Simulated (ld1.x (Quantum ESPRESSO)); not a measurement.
Pseudopotential generation, with input and output: Zr

- system: zirconium (Zr, Z = 40), core [Ar] 3d10 4s2, reference valence 4p6 4d2 5s1 5p1, valence charge 10.
- method: PAW potential, LDA (PZ), scalar-relativistic, made with ld1.x (Quantum ESPRESSO) 7.5

### The input
```
 &input
   title='Zr', zed=40., rel=1, dft='PZ', iswitch=3,
   config='[Kr] 4d2 4f-2 5s1 5p1',
   nld=4, rlderiv=3.75, eminld=-4.0, emaxld=5.0, deld=0.02
 /
 &inputp
   pseudotype=3, lpaw=.true., tm=.true., lloc=-2, rcloc=2.25,
   nlcc=.true., rcore=1.60,
   which_augfun='BESSEL', rmatch_augfun=1.25,
   file_pseudopw='Zr.UPF', file_wfcaegen='ae.wfc', file_wfcncgen='nc.wfc', file_beta='beta', file_chi='chi', file_wfcusgen='us.wfc'
 /
8
5S  1  0   1.00   0.00  3.15  3.45  0.0
5S  1  0   0.00   1.80  3.15  3.45  0.0
4P  2  1   6.00   0.00  2.30  2.50  0.0
5P  3  1   1.00   0.00  2.30  2.50  0.0
4D  3  2   2.00   0.00  1.45  1.95  0.0
4D  3  2   0.00   2.25  1.45  1.95  0.0
4F  4  3  -2.00   0.05  2.70  3.20  0.0
4F  4  3  -2.00   1.20  2.70  3.20  0.0
 &test
   configts(1)='4p6 4d2 5s1 5p1'
 /
```

Hardware: 1 CPU thread, shared host.

Run as:
```bash
ld1.x < Zr.in > Zr.out
```

### The program's output
```
     Program LD1 v.7.5
     --------------------------- All-electron run ----------------------------

     Zr
     scalar relativistic calculation

     atomic number is 40.00
     dft =PZ   lsd =0 sic =0 latt =0  beta=0.20 tr2=1.0E-14
     Exchange-correlation= PZ
                           (   1   1   0   0   0   0   0)
     mesh =1225 r(mesh) = 100.59681 a.u. xmin = -7.00 dx = 0.01250
     1 Ry =  13.60569312 eV, c = 137.03599908

     n l     nl                  e(Ry)          e(Ha)          e(eV)
     1 0     1S 1( 2.00)     -1308.3046      -654.1523    -17800.3906
     2 0     2S 1( 2.00)      -181.3978       -90.6989     -2468.0428
     2 1     2P 1( 6.00)      -161.9026       -80.9513     -2202.7970
     3 0     3S 1( 2.00)       -29.7585       -14.8792      -404.8849
     3 1     3P 1( 6.00)       -23.4083       -11.7042      -318.4864
     4 0     4S 1( 2.00)        -4.0977        -2.0489       -55.7526
     4 1     4P 1( 6.00)        -2.4793        -1.2397       -33.7328
     3 2     3D 1(10.00)       -12.9498        -6.4749      -176.1910
     4 2     4D 1( 2.00)        -0.3529        -0.1765        -4.8016
     5 0     5S 1( 1.00)        -0.3924        -0.1962        -5.3387
     5 1     5P 1( 1.00)        -0.1574        -0.0787        -2.1410

     final scf error:  6.9E-15 reached in  37 iterations

     Etot =   -7188.963567 Ry,   -3594.481784 Ha,  -97810.832169 eV

     Ekin =    7389.601292 Ry,    3694.800646 Ha,  100540.647474 eV
     Encl =  -17314.701760 Ry,   -8657.350880 Ha, -235578.518662 eV
     Eh   =    2955.864788 Ry,    1477.932394 Ha,   40216.589217 eV
     Exc  =    -219.727887 Ry,    -109.863943 Ha,   -2989.550199 eV

     normalization and overlap integrals

     s(1S/1S) =  1.000000  <r> =   0.0371  <r2> =    0.0019  r(max) =   0.0241
     s(2S/2S) =  1.000000  <r> =   0.1628  <r2> =    0.0312  r(max) =   0.1368
     s(2P/2P) =  1.000000  <r> =   0.1418  <r2> =    0.0246  r(max) =   0.1093
     s(3S/3S) =  1.000000  <r> =   0.4594  <r2> =    0.2420  r(max) =   0.4111
     s(3P/3P) =  1.000000  <r> =   0.4628  <r2> =    0.2497  r(max) =   0.4010
     s(4S/4S) =  1.000000  <r> =   1.2115  <r2> =    1.6664  r(max) =   1.0764
     s(4P/4P) =  1.000000  <r> =   1.3676  <r2> =    2.1498  r(max) =   1.1748
     s(3D/3D) =  1.000000  <r> =   0.4528  <r2> =    0.2481  r(max) =   0.3451
     s(4D/4D) =  1.000000  <r> =   2.2299  <r2> =    6.1642  r(max) =   1.6058
     s(5S/5S) =  1.000000  <r> =   3.6194  <r2> =   14.9480  r(max) =   3.0760
     s(5P/5P) =  1.000000  <r> =   4.9033  <r2> =   27.7742  r(max) =   3.9993

     ------------------------ End of All-electron run ------------------------

     --------------------- Generating PAW atomic setup --------------------

      Generating local potential from pseudized AE potential:
      Matching radius rcloc =   2.2500
      Enforcing V''(0)=0 (lloc=-2)

      Local pseudo, rcloc= 2.250 Estimated cut-off energy=     6.30 Ry

      Computing core charge for nlcc:

       r > 1.61 : true rho core
       r < 1.61 : rho core = a sin(br)/r    a=   1.33  b=   1.65

      Integrated core pseudo-charge :   1.70
      Wfc-us  5S rcutus= 3.442  Estimated cut-off energy=     3.91 Ry
      Wfc-us  5S rcutus= 3.442  Estimated cut-off energy=     8.85 Ry
      Wfc-us  4P rcutus= 2.487  Estimated cut-off energy=    14.06 Ry
      Wfc-us  5P rcutus= 2.487  Estimated cut-off energy=    26.52 Ry
      Wfc-us  4D rcutus= 1.937  Estimated cut-off energy=    30.06 Ry
      Wfc-us  4D rcutus= 1.937  Estimated cut-off energy=    46.54 Ry
      Wfc-us  4F rcutus= 3.194  Estimated cut-off energy=    13.82 Ry
      Wfc-us  4F rcutus= 3.194  Estimated cut-off energy=    15.38 Ry
           3        1226        1225   100.59680984555783

 %%%%%%%%%%%%%%%%%%%%%%%%%%%%%%%%%%%%%%%%%%%%%%%%%%%%%%%%%%%%%%%%%%%%%%%%%%%%%%
     Error in routine compute_chi (1):
     n is too large
 %%%%%%%%%%%%%%%%%%%%%%%%%%%%%%%%%%%%%%%%%%%%%%%%%%%%%%%%%%%%%%%%%%%%%%%%%%%%%%

     stopping ...
```

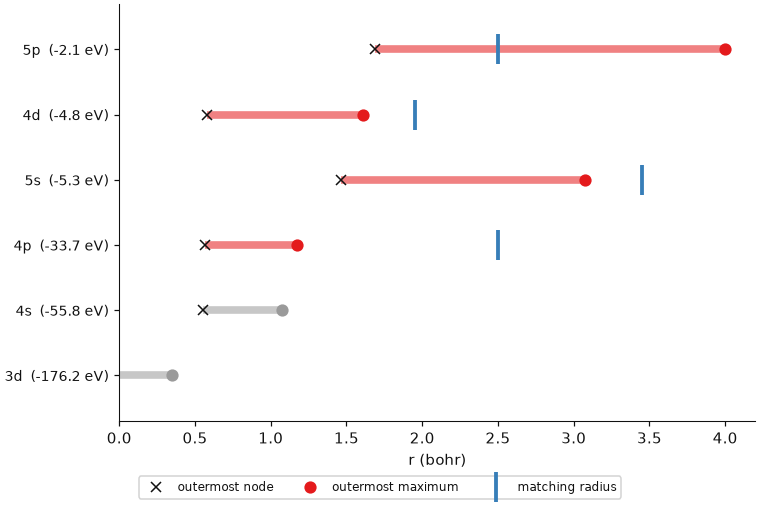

Fig. 1: Outer shells of the all-electron reference atom: each bar runs from the outermost node (or the nucleus) to the outermost maximum of u(r); the tick is the radius chosen for the pseudo-wave. Shells without a tick have no pseudo-wave of their own. Levels, nodes and maxima are from ld1.x, scalar-relativistic.

- Radii against the shells: 4p: 2.50 bohr, outside the maximum; 5s: 3.45 bohr, outside the maximum; 4d: 1.95 bohr, outside the maximum; 5p: 2.50 bohr, between node and maximum.

### Outcome

- outcome: ended with an error

### Diagnosis

The generator stopped with the message “compute_chi: n is too large”. In words: the routine that builds χ = (ε − T − V_loc)φ ran off the radial mesh.

Time and hardware: the run behind this lasted 0.14 s of wall time on one thread (processor not recorded).
